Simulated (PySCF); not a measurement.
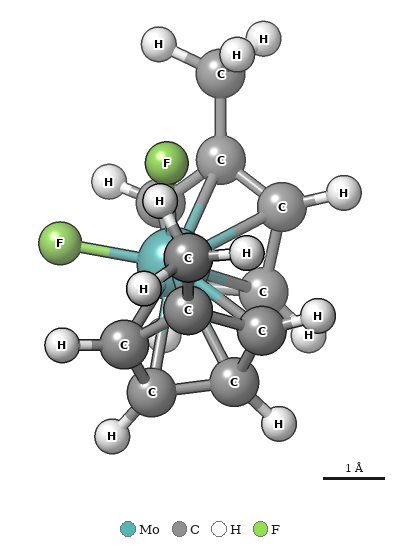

Figure 1. The input geometry (ball-and-stick view, seen at an oblique angle). Sticks mark near contacts.

## Run report: C12H14F2Mo, geometry relaxation (part 1 of 4)

- system: C12H14F2Mo (Mo(C5H4Me)2F2)
- method: PBE0-D3(BJ)/def2-SVP geometry optimisation, gas phase (PySCF 2.14.0)

It belongs to a series of runs on one base structure; here: ligand (both): Cl to F.

**Input file**
```
{"job": {"xc": "PBE0", "basis": "def2-SVP", "d3": "d3bj", "grid": 1, "maxiter": 40, "shake": 0.03, "kind": "geom"}, "charge": 0, "multiplicity": 1}
Mo    -0.029130    -0.507990    -0.037360
C      0.377150    -0.075420     2.306940
C      1.601120     0.385910     2.934870
C     -0.531080     0.783590     1.791440
C     -1.726880    -0.085720     1.353880
C     -1.328490    -1.416010     1.573680
C      0.006280    -1.403470     2.159790
H      2.401740    -0.422940     3.045780
H      1.442120     0.818350     4.007540
H      2.128810     1.157860     2.389520
H     -0.713990     1.835280     1.986350
H     -2.729880     0.268340     1.321810
H     -2.049930    -2.262310     1.529890
H      0.488240    -2.255280     2.510780
C      0.217650     0.573250    -2.280740
C      1.417600     1.376250    -2.793790
C      0.007350    -0.750470    -2.396400
C     -1.296460    -1.087790    -1.811850
C     -1.815000     0.096610    -1.311340
C     -0.922620     1.182890    -1.550370
H      1.201580     2.409910    -2.828110
H      1.652720     0.954640    -3.863450
H      2.313330     1.147450    -2.266850
H      0.617410    -1.463280    -2.958940
H     -1.769470    -2.051050    -2.007260
H     -2.893730     0.338310    -1.134960
H     -1.041710     2.168560    -1.393360
F      1.793260     0.318910    -0.000410
F      1.062500    -2.076580    -0.246550
```

The first line tells a small driver script what to run in PySCF; the rest is the geometry in Å.

Launch command:
```bash
OMP_NUM_THREADS=2 python <driver script> task.json out
```

**Log**
```
step   0  E = -732.41963481  max force = 0.104078
step   1  E = -732.47293319  max force = 0.040195
step   2  E = -732.48234520  max force = 0.013025
step   3  E = -732.48644387  max force = 0.007617
step   4  E = -732.48781751  max force = 0.005113
step   5  E = -732.48818774  max force = 0.005061
step   6  E = -732.48833618  max force = 0.005151
step   7  E = -732.48843852  max force = 0.004505
step   8  E = -732.48851706  max force = 0.003225
step   9  E = -732.48857405  max force = 0.001639
step  10  E = -732.48861707  max force = 0.000849
step  11  E = -732.48865396  max force = 0.001044
step  12  E = -732.48869598  max force = 0.001759
step  13  E = -732.48875363  max force = 0.002315
step  14  E = -732.48883194  max force = 0.002574
step  15  E = -732.48894024  max force = 0.002608
step  16  E = -732.48906228  max force = 0.001832
step  17  E = -732.48913852  max force = 0.001336
step  18  E = -732.48917007  max force = 0.000838
step  19  E = -732.48918869  max force = 0.000816
step  20  E = -732.48919890  max force = 0.000741
step  21  E = -732.48920675  max force = 0.000938
step  22  E = -732.48921563  max force = 0.000878
step  23  E = -732.48922826  max force = 0.001043
step  24  E = -732.48924138  max force = 0.001138
step  25  E = -732.48924910  max force = 0.000956
step  26  E = -732.48926251  max force = 0.001149
step  27  E = -732.48928010  max force = 0.001076
step  28  E = -732.48929098  max force = 0.000826
step  29  E = -732.48929969  max force = 0.000472
step  30  E = -732.48930551  max force = 0.000327
optimisation converged
```

**Trajectory as extended XYZ (Å, eV, eV/Å), 28 of the 31 frames kept, from step=0 to step=30**
```
29
Properties=species:S:1:pos:R:3:forces:R:3 step=0 energy=-19930.15341
Mo   -0.0291   -0.5080   -0.0374   -0.5109   2.3434  -0.3557
C     0.3771   -0.0754    2.3069    2.2030  -0.6932   1.3178
C     1.6011    0.3859    2.9349    2.5522  -0.3341   2.5869
C    -0.5311    0.7836    1.7914   -5.2921   0.0397  -1.9573
C    -1.7269   -0.0857    1.3539    3.1719   1.4714   1.1060
C    -1.3285   -1.4160    1.5737    0.0148  -1.7950   0.4860
C     0.0063   -1.4035    2.1598   -3.2432   0.9271  -1.2270
H     2.4017   -0.4229    3.0458   -1.1402   0.6712  -0.0806
H     1.4421    0.8184    4.0075   -0.0800  -0.7507  -1.6349
H     2.1288    1.1579    2.3895   -0.0870   0.5273  -0.5597
H    -0.7140    1.8353    1.9864    0.7150   0.2868  -0.2737
H    -2.7299    0.2683    1.3218   -0.7988   0.3443  -0.7192
H    -2.0499   -2.2623    1.5299    0.8469   0.3133  -0.0841
H     0.4882   -2.2553    2.5108    1.3521  -1.5540   0.2770
C     0.2177    0.5733   -2.2807    0.3026   4.5814   0.8678
C     1.4176    1.3762   -2.7938   -1.1941  -3.2541  -2.2692
C     0.0073   -0.7505   -2.3964   -1.5948  -2.7861   0.0006
C    -1.2965   -1.0878   -1.8118    1.6511  -1.7954  -1.0620
C    -1.8150    0.0966   -1.3113   -2.1960   2.1963   0.2845
C    -0.9226    1.1829   -1.5504    2.8291  -5.3519  -1.3542
H     1.2016    2.4099   -2.8281   -0.1511   1.4838  -0.0505
H     1.6527    0.9546   -3.8634   -0.5346   1.0179   1.5523
H     2.3133    1.1475   -2.2668    0.9009  -0.0949   1.1678
H     0.6174   -1.4633   -2.9589    0.1378   0.0696   0.4680
H    -1.7695   -2.0511   -2.0073   -0.1661   0.1349   0.3165
H    -2.8937    0.3383   -1.1350    0.9269  -0.6972   0.4929
H    -1.0417    2.1686   -1.3934   -0.5047   3.7202   0.8320
F     1.7933    0.3189   -0.0004   -0.4233  -0.5843  -0.0586
F     1.0625   -2.0766   -0.2465    0.3125  -0.4375  -0.0695
29
Properties=species:S:1:pos:R:3:forces:R:3 step=1 energy=-19931.60373
Mo   -0.0435   -0.5039   -0.0524   -0.3223   1.2239  -0.5846
C     0.3833   -0.0477    2.2709    0.8577  -0.2555   0.4019
C     1.6598    0.4042    2.8759    0.5957   0.0602   0.0649
C    -0.5819    0.8079    1.7050   -2.0669  -0.7217  -0.3291
C    -1.7007   -0.0613    1.2938    0.6074   0.6199   0.9689
C    -1.3349   -1.4218    1.5379    0.0907  -0.2141   0.1557
C    -0.0217   -1.3916    2.1166   -1.1042   0.1889   0.1441
H     2.3932   -0.4079    2.9861   -0.1699  -0.0978  -0.0614
H     1.4912    0.8243    3.8814   -0.1519  -0.0047  -0.0275
H     2.1540    1.1788    2.2715   -0.1777  -0.0124  -0.1097
H    -0.7505    1.8757    1.8297    0.6509   0.1274  -0.1668
H    -2.7155    0.3114    1.1777    0.0664  -0.0885  -0.4248
H    -2.0197   -2.2654    1.4699    0.2320  -0.1629  -0.0788
H     0.5036   -2.2866    2.4439    0.3545   0.1294  -0.2694
C     0.2134    0.5824   -2.2371   -0.2847   1.1199   0.3066
C     1.3984    1.3559   -2.6917    0.0757  -0.6673  -0.3304
C    -0.0157   -0.7842   -2.3640   -1.0190  -0.7348   0.0352
C    -1.3067   -1.1188   -1.7894    0.7171  -0.4314  -0.5665
C    -1.8375    0.0955   -1.2746   -0.1344   0.5878  -0.3052
C    -0.8847    1.1434   -1.5076    0.6670  -0.4869  -0.2036
H     1.2006    2.4327   -2.6838    0.1079   0.0616   0.0907
H     1.6580    1.0336   -3.7143   -0.0425   0.1759  -0.0001
H     2.2645    1.0952   -2.0657   -0.0357   0.1811   0.2564
H     0.6085   -1.5098   -2.8810    0.2505   0.0230   0.2659
H    -1.7803   -2.0854   -1.9467   -0.1777   0.0518   0.2203
H    -2.8750    0.3141   -1.0261    0.1111  -0.3399   0.3394
H    -0.9905    2.2058   -1.3013   -0.0696  -0.0030   0.1638
F     1.7529    0.2823   -0.0344    0.2883  -0.2075   0.0058
F     1.0582   -2.1011   -0.2596    0.0837  -0.1226   0.0385
29
Properties=species:S:1:pos:R:3:forces:R:3 step=2 energy=-19931.85985
Mo   -0.0626   -0.4884   -0.0611    0.1399   0.5370  -0.3545
C     0.3806   -0.0307    2.2557    0.1796  -0.2388  -0.0597
C     1.6864    0.4093    2.8130   -0.0550   0.1136  -0.2856
C    -0.6196    0.8079    1.6831   -0.6698  -0.0928   0.3019
C    -1.7098   -0.0487    1.2950   -0.2845  -0.0703   0.6082
C    -1.3470   -1.4204    1.5333   -0.0781   0.2766  -0.0329
C    -0.0454   -1.3699    2.1049   -0.2398  -0.1610   0.3766
H     2.3835   -0.4292    2.8996    0.0655  -0.0942  -0.0036
H     1.5323    0.8436    3.8084   -0.0131   0.0820   0.1525
H     2.1390    1.1680    2.1569   -0.0122  -0.0724   0.0298
H    -0.7450    1.8863    1.7627    0.4801   0.0689  -0.1109
H    -2.7177    0.3197    1.1174    0.1020  -0.1034  -0.2236
H    -2.0032   -2.2808    1.4423    0.1013  -0.1457  -0.0559
H     0.5193   -2.2619    2.3838    0.1839   0.2029  -0.1937
C     0.2007    0.5933   -2.2171    0.0208   0.0254  -0.1638
C     1.4109    1.3383   -2.6308    0.2006  -0.0330   0.1773
C    -0.0399   -0.7882   -2.3501   -0.3554  -0.2788  -0.1696
C    -1.3185   -1.1271   -1.7931    0.2291  -0.0459  -0.2145
C    -1.8457    0.0953   -1.2671    0.1129   0.1259  -0.3476
C    -0.8801    1.1354   -1.4901   -0.1248   0.4065   0.1289
H     1.2429    2.4241   -2.5858    0.0344  -0.0665   0.0270
H     1.7150    1.0652   -3.6458    0.0296  -0.0541  -0.1759
H     2.2273    1.0699   -1.9351   -0.0666   0.0855  -0.0206
H     0.6153   -1.5187   -2.8189    0.2080   0.0533   0.1492
H    -1.7956   -2.0962   -1.9188   -0.1345   0.0501   0.1526
H    -2.8668    0.2839   -0.9614   -0.0663  -0.1624   0.1893
H    -0.9804    2.1993   -1.2482   -0.0524  -0.2643   0.0270
F     1.7569    0.2742   -0.0425    0.0885  -0.1506   0.0394
F     1.0477   -2.0958   -0.2596   -0.0238   0.0068   0.0526
29
Properties=species:S:1:pos:R:3:forces:R:3 step=3 energy=-19931.97138
Mo   -0.0819   -0.4721   -0.0620    0.0859   0.2440  -0.0066
C     0.3704   -0.0269    2.2519   -0.1499  -0.0755  -0.2210
C     1.7004    0.4100    2.7553   -0.2792   0.0658  -0.1203
C    -0.6553    0.8097    1.7010   -0.0356   0.0075   0.3917
C    -1.7414   -0.0453    1.3270   -0.1932  -0.2513   0.2456
C    -1.3628   -1.4198    1.5420   -0.1566   0.3615  -0.0643
C    -0.0654   -1.3622    2.1112    0.1992  -0.2417   0.2095
H     2.3824   -0.4442    2.8197    0.0922  -0.0024   0.0207
H     1.5820    0.8604    3.7525    0.0586   0.0267   0.0443
H     2.1225    1.1511    2.0629    0.0675  -0.0474   0.0486
H    -0.7164    1.8961    1.7450    0.2293   0.0013  -0.0649
H    -2.7415    0.3103    1.0985    0.0427  -0.0567  -0.1007
H    -1.9884   -2.2998    1.4236    0.0225  -0.0629  -0.0285
H     0.5437   -2.2405    2.3329    0.0394   0.1290  -0.0862
C     0.1943    0.6071   -2.2127    0.0357  -0.3256  -0.1376
C     1.4348    1.3214   -2.5949    0.1105   0.1871   0.2095
C    -0.0508   -0.7838   -2.3491    0.0648   0.0563  -0.1587
C    -1.3252   -1.1226   -1.8070   -0.0345   0.0852   0.0264
C    -1.8558    0.1027   -1.2814    0.1159  -0.0477  -0.2039
C    -0.8918    1.1480   -1.4893   -0.1441   0.3678   0.0683
H     1.2953    2.4119   -2.5383   -0.0196  -0.0795  -0.0402
H     1.7658    1.0555   -3.6067    0.0121  -0.0760  -0.0272
H     2.2134    1.0492   -1.8574   -0.0247  -0.0176  -0.1232
H     0.6432   -1.5109   -2.7656    0.1032   0.0544   0.0478
H    -1.8083   -2.0917   -1.9019   -0.0891   0.0279   0.0781
H    -2.8697    0.2575   -0.9346   -0.0528  -0.0504   0.0638
H    -0.9978    2.2049   -1.2209   -0.0273  -0.2433  -0.0539
F     1.7516    0.2638   -0.0244   -0.0069  -0.0693  -0.0337
F     1.0331   -2.0819   -0.2469   -0.0659   0.0329   0.0168
29
Properties=species:S:1:pos:R:3:forces:R:3 step=4 energy=-19932.00876
Mo   -0.0923   -0.4620   -0.0600   -0.0467   0.2233   0.1334
C     0.3623   -0.0327    2.2552   -0.1103   0.0618  -0.1741
C     1.6983    0.4085    2.7370   -0.1752   0.0059   0.0080
C    -0.6718    0.8077    1.7283    0.1086  -0.0343   0.2587
C    -1.7599   -0.0461    1.3548   -0.0118  -0.1285   0.0394
C    -1.3717   -1.4173    1.5502   -0.0875   0.1325  -0.0260
C    -0.0712   -1.3661    2.1167    0.1926  -0.1620  -0.0108
H     2.3864   -0.4434    2.7952    0.0393   0.0127   0.0150
H     1.6025    0.8637    3.7355    0.0286   0.0108   0.0116
H     2.1167    1.1428    2.0373    0.0448  -0.0047   0.0083
H    -0.6842    1.8958    1.7545    0.0469  -0.0007  -0.0372
H    -2.7544    0.3005    1.0959   -0.0007  -0.0147  -0.0365
H    -1.9808   -2.3072    1.4121   -0.0129   0.0026  -0.0111
H     0.5638   -2.2321    2.2997   -0.0176   0.0141  -0.0134
C     0.1916    0.6148   -2.2155    0.0255  -0.2629  -0.0052
C     1.4472    1.3122   -2.5872   -0.0009   0.1696   0.1053
C    -0.0529   -0.7767   -2.3520    0.1081   0.0783  -0.0425
C    -1.3296   -1.1130   -1.8134   -0.0265   0.0256   0.0578
C    -1.8616    0.1126   -1.2945    0.0669  -0.0622  -0.0678
C    -0.9008    1.1609   -1.4983   -0.0356   0.1107  -0.0040
H     1.3217    2.4037   -2.5443   -0.0272  -0.0333  -0.0379
H     1.7790    1.0292   -3.5946    0.0237  -0.0482  -0.0170
H     2.2182    1.0379   -1.8457   -0.0071  -0.0466  -0.0684
H     0.6658   -1.4970   -2.7384    0.0193   0.0226  -0.0034
H    -1.8208   -2.0800   -1.8874   -0.0412   0.0155   0.0243
H    -2.8729    0.2488   -0.9281   -0.0113   0.0104   0.0020
H    -1.0132    2.2105   -1.2244   -0.0156  -0.0637  -0.0394
F     1.7469    0.2543   -0.0204   -0.0221  -0.0201  -0.0479
F     1.0183   -2.0727   -0.2379   -0.0539  -0.0144  -0.0211
29
Properties=species:S:1:pos:R:3:forces:R:3 step=6 energy=-19932.02287
Mo   -0.0951   -0.4561   -0.0557   -0.1014   0.2649   0.0818
C     0.3635   -0.0425    2.2591    0.0401   0.0041  -0.0131
C     1.6917    0.4036    2.7516    0.0414  -0.0030   0.0302
C    -0.6681    0.8047    1.7572   -0.0110  -0.0395   0.0481
C    -1.7593   -0.0434    1.3722    0.0168   0.0266  -0.0272
C    -1.3741   -1.4129    1.5518    0.0471  -0.0838   0.0089
C    -0.0652   -1.3769    2.1092    0.0045  -0.0064  -0.0790
H     2.3913   -0.4397    2.8169   -0.0157  -0.0015   0.0026
H     1.5925    0.8573    3.7510   -0.0104   0.0025  -0.0102
H     2.1216    1.1407    2.0610   -0.0065   0.0003  -0.0102
H    -0.6565    1.8927    1.7797   -0.0225   0.0023  -0.0177
H    -2.7502    0.3026    1.0989   -0.0015   0.0085   0.0067
H    -1.9839   -2.3008    1.4011   -0.0134   0.0164  -0.0050
H     0.5737   -2.2425    2.2715   -0.0158  -0.0242   0.0095
C     0.1925    0.6133   -2.2191    0.0207  -0.0008   0.0150
C     1.4457    1.3101   -2.6046   -0.0292  -0.0152  -0.0404
C    -0.0531   -0.7741   -2.3489    0.0201  -0.0527   0.0237
C    -1.3329   -1.1034   -1.8053    0.0358  -0.0560   0.0017
C    -1.8601    0.1256   -1.2978   -0.0181  -0.0097   0.0184
C    -0.9003    1.1715   -1.5089    0.0348  -0.0638  -0.0209
H     1.3155    2.4000   -2.5902    0.0013   0.0099   0.0018
H     1.7713    0.9994   -3.6077    0.0039   0.0044   0.0068
H     2.2249    1.0394   -1.8734    0.0081   0.0028   0.0223
H     0.6719   -1.4924   -2.7273   -0.0168  -0.0090  -0.0076
H    -1.8346   -2.0661   -1.8666   -0.0050   0.0036  -0.0039
H    -2.8707    0.2632   -0.9276    0.0080   0.0185  -0.0058
H    -1.0158    2.2209   -1.2481   -0.0041   0.0419  -0.0025
F     1.7481    0.2421   -0.0307    0.0113  -0.0083   0.0028
F     0.9964   -2.0784   -0.2386   -0.0223  -0.0330  -0.0370
29
Properties=species:S:1:pos:R:3:forces:R:3 step=7 energy=-19932.02566
Mo   -0.0967   -0.4523   -0.0535   -0.0835   0.2317   0.0292
C     0.3673   -0.0457    2.2589    0.0479  -0.0511   0.0418
C     1.6943    0.3982    2.7564    0.0535   0.0035   0.0047
C    -0.6646    0.8046    1.7678   -0.0261  -0.0058  -0.0103
C    -1.7569   -0.0391    1.3772    0.0020   0.0183  -0.0254
C    -1.3746   -1.4103    1.5500    0.0510  -0.0768   0.0017
C    -0.0629   -1.3799    2.1016   -0.0125   0.0192  -0.0366
H     2.3924   -0.4457    2.8265   -0.0141  -0.0073   0.0014
H     1.5908    0.8539    3.7543   -0.0099   0.0031  -0.0058
H     2.1288    1.1340    2.0667   -0.0097  -0.0058  -0.0065
H    -0.6490    1.8925    1.7900   -0.0251   0.0019  -0.0070
H    -2.7468    0.3094    1.1029   -0.0002   0.0127   0.0166
H    -1.9876   -2.2951    1.3950   -0.0078   0.0085  -0.0028
H     0.5729   -2.2488    2.2584   -0.0089  -0.0126   0.0082
C     0.1935    0.6113   -2.2194    0.0096   0.0453  -0.0156
C     1.4442    1.3082   -2.6116   -0.0045  -0.0520  -0.0311
C    -0.0551   -0.7753   -2.3446    0.0039  -0.0683   0.0171
C    -1.3358   -1.0997   -1.7987    0.0248  -0.0433  -0.0058
C    -1.8597    0.1328   -1.2960   -0.0151  -0.0049   0.0181
C    -0.8976    1.1754   -1.5121    0.0192  -0.0475  -0.0038
H     1.3102    2.3977   -2.6088    0.0078   0.0110   0.0075
H     1.7723    0.9877   -3.6109   -0.0025   0.0082   0.0049
H     2.2244    1.0443   -1.8785    0.0029   0.0186   0.0238
H     0.6677   -1.4958   -2.7226   -0.0168  -0.0137  -0.0026
H    -1.8420   -2.0602   -1.8564    0.0040  -0.0006  -0.0065
H    -2.8696    0.2758   -0.9263    0.0037   0.0137  -0.0004
H    -1.0123    2.2274   -1.2593    0.0033   0.0214   0.0016
F     1.7503    0.2364   -0.0334    0.0126  -0.0114   0.0131
F     0.9825   -2.0838   -0.2430   -0.0093  -0.0161  -0.0294
29
Properties=species:S:1:pos:R:3:forces:R:3 step=8 energy=-19932.02779
Mo   -0.0996   -0.4467   -0.0520   -0.0520   0.1658  -0.0110
C     0.3720   -0.0487    2.2590    0.0248  -0.0800   0.0668
C     1.7004    0.3898    2.7584    0.0294   0.0052  -0.0200
C    -0.6609    0.8052    1.7779   -0.0122   0.0216  -0.0439
C    -1.7549   -0.0334    1.3824   -0.0034  -0.0091  -0.0159
C    -1.3751   -1.4069    1.5477    0.0261  -0.0400  -0.0101
C    -0.0615   -1.3818    2.0942   -0.0052   0.0187   0.0085
H     2.3928   -0.4580    2.8338   -0.0059  -0.0073   0.0027
H     1.5950    0.8506    3.7534   -0.0028   0.0051   0.0012
H     2.1396    1.1206    2.0660   -0.0041  -0.0095  -0.0027
H    -0.6435    1.8931    1.8003   -0.0192   0.0008   0.0052
H    -2.7441    0.3189    1.1105    0.0007   0.0124   0.0184
H    -1.9914   -2.2885    1.3887   -0.0022  -0.0002  -0.0004
H     0.5704   -2.2547    2.2459   -0.0009   0.0016   0.0045
C     0.1938    0.6101   -2.2203   -0.0033   0.0401  -0.0390
C     1.4443    1.3045   -2.6168    0.0161  -0.0483   0.0031
C    -0.0595   -0.7763   -2.3407   -0.0026  -0.0489   0.0029
C    -1.3407   -1.0947   -1.7925    0.0005  -0.0156  -0.0025
C    -1.8605    0.1418   -1.2934   -0.0014  -0.0080   0.0058
C    -0.8949    1.1801   -1.5149    0.0009  -0.0102   0.0103
H     1.3087    2.3939   -2.6250    0.0068   0.0054   0.0046
H     1.7774    0.9745   -3.6109   -0.0022   0.0019  -0.0046
H     2.2223    1.0495   -1.8774   -0.0038   0.0191   0.0119
H     0.6595   -1.5008   -2.7182   -0.0122  -0.0128   0.0018
H    -1.8509   -2.0532   -1.8473    0.0079  -0.0039  -0.0045
H    -2.8695    0.2912   -0.9239    0.0011   0.0077   0.0035
H    -1.0074    2.2348   -1.2692    0.0087  -0.0048   0.0034
F     1.7522    0.2307   -0.0348    0.0062  -0.0101   0.0145
F     0.9664   -2.0878   -0.2504    0.0043   0.0035  -0.0144
```

The PBE0-D3(BJ)/def2-SVP geometry optimisation behind this (29 atoms in its input) took 17 min (wall time) on 2 threads of Intel Xeon 6975P-C, with a peak memory of 2.8 GiB. The host was shared, so the time is rough.
